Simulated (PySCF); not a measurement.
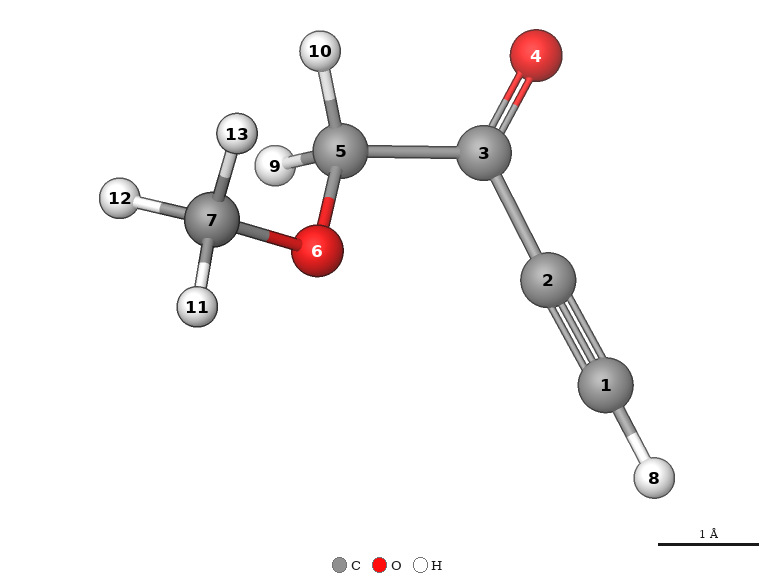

The view is orthographic, and the bar gives the scale. Geometry: an image of a reaction path computed with GFN2-xTB, not a minimum.

Give an XYZ file in the frame of the picture: x to the right, y up, z towards the viewer, origin at the mean of the atomic positions.

```xyz
13
C5H6O2
C    2.33  -1.68  -0.80
C    1.76  -0.63  -0.86
C    1.11   0.65  -0.97
O    1.64   1.62  -1.44
C   -0.32   0.67  -0.46
O   -0.56  -0.33   0.50
C   -1.61  -0.02   1.37
H    2.82  -2.61  -0.76
H   -0.98   0.52  -1.34
H   -0.53   1.67  -0.06
H   -1.76  -0.89   2.00
H   -2.54   0.19   0.83
H   -1.36   0.84   2.00
```

Run time: the PBE0/pcSseg-1 NMR shielding run behind this (13 atoms in its input) took 17 s of wall time on one thread of Intel Xeon Platinum 8259CL, with a peak memory of 0.74 GiB. The host was shared with other jobs, which can slow a run.
